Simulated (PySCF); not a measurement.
C$_{5}$H$_{9}$NOSi

Input file:

```
{"job": {"kind": "nmr", "xc": "PBE0", "basis": "pcSseg-1"}, "charge": 0, "multiplicity": 1}
C      3.121851     0.149838     0.347854
N      1.872928     0.145510     0.390851
Si     0.639639    -0.638211    -0.510138
C     -0.728903    -1.217578     0.684243
C     -1.596246     0.016298     0.344108
C     -1.611214     0.965954     1.495245
O     -2.585626     1.426633     2.023814
C     -0.762398     0.619009    -0.811761
H      3.671882     0.766453     1.053390
H      3.723548    -0.428780    -0.356548
H      0.971944    -1.544699    -1.614014
H     -1.218805    -2.141059     0.389426
H     -0.489193    -1.293686     1.741872
H     -2.619948    -0.233052     0.058132
H     -0.590186     1.229759     1.838608
H     -1.270742     0.516753    -1.766030
H     -0.535531     1.672889    -0.669501
```

Command:

```sh
OMP_NUM_THREADS=1 python probes_run.py task.json out
```

Geometry: GFN2-xTB.

These are results of PySCF, PBE0/pcSseg-1, SCF density, gas phase, non-relativistic, not measurements.

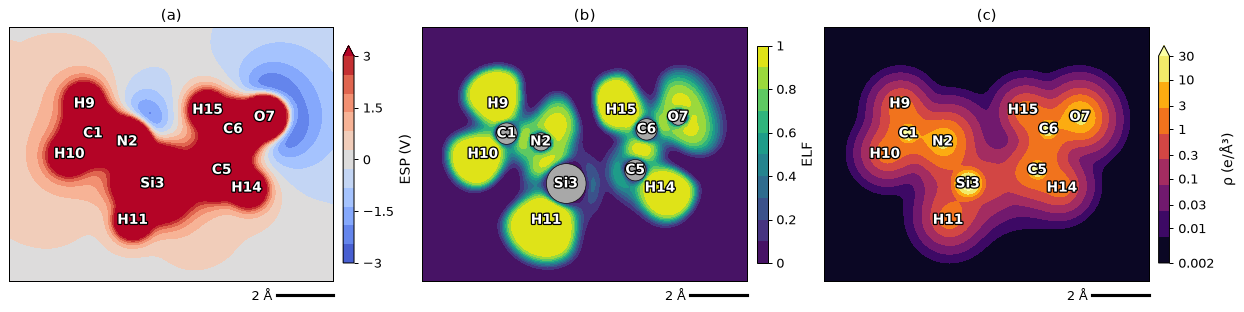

Figure 1. (a) molecular electrostatic potential; (b) ELF; (c) total electron density on the plane of atoms H9, C1 and H10. Grey discs cover the atomic cores in the ELF map.

> Interpret the plot.

Atoms in the plane: C, N, Si, O and H. C–O (1.20 Å): the density is about 3.4 e/Å³ at the midpoint; the ELF peaks at about 0.85 between the atoms (a multiple bond). C–N (1.25 Å): ρ at the midpoint is about 2.8 e/Å³; the ELF peaks at about 0.90 between the atoms: a multiple bond. C–C (1.49 Å): ρ is about 1.8 e/Å³ halfway; the ELF peaks at about 0.95 between the atoms; a covalent bond. Si–N (1.72 Å): ρ at the midpoint is about 1.1 e/Å³; the ELF peaks at about 0.90 between the atoms; a shared but strongly polarised pair. C–H (1.09 Å): ρ is about 2.1 e/Å³ halfway; the ELF climbs to about 1 towards the hydrogen, as it does in any bond to H; a covalent bond by its length. The ELF also peaks beside O7, away from the bonds: lone-pair regions. In this plane, outside the dense part of the molecule, the potential is most negative (−2.3 V) near O7.

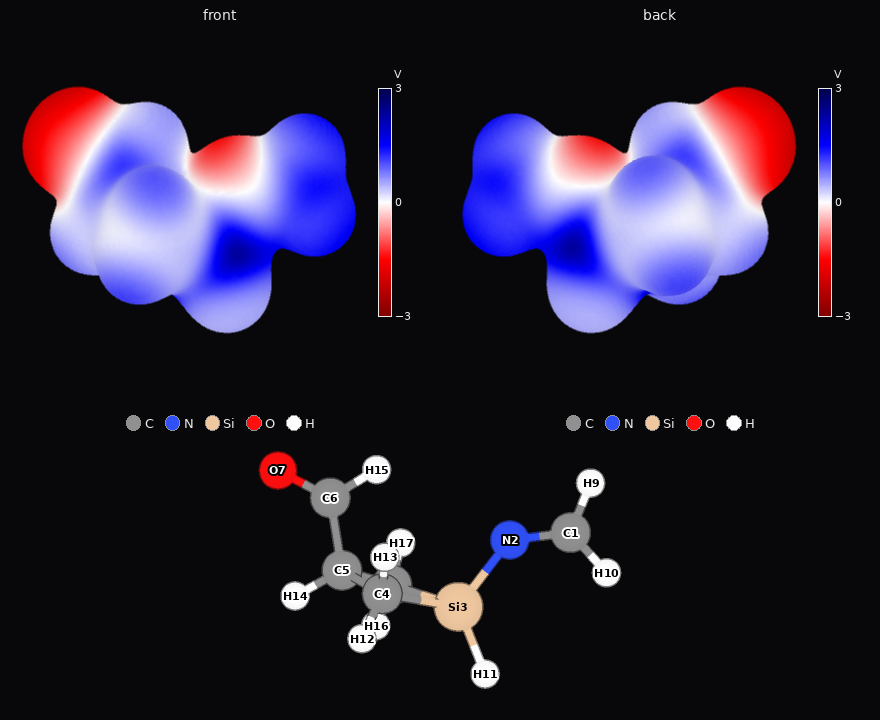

Figure 2. The molecular electrostatic potential painted on the density surface at 0.004 e/bohr³, seen from the front and from behind; red is negative and blue positive. The bare structure is drawn below in the same view.

> Describe the electrostatic potential map.

The most negative region (about −2.1 V, or −48 kcal/mol for a unit charge) lies over O7, the most positive (about +2.2 V, or +51 kcal/mol for a unit charge) over Si3. O7 is a likely acceptor of a hydrogen bond.

Cost: the PBE0/pcSseg-1 NMR shielding run behind this (17 atoms in its input) took 41 s of wall time on one thread of Arm Neoverse V1, with a peak memory of 0.84 GiB. The host was shared with other jobs, which can slow a run.
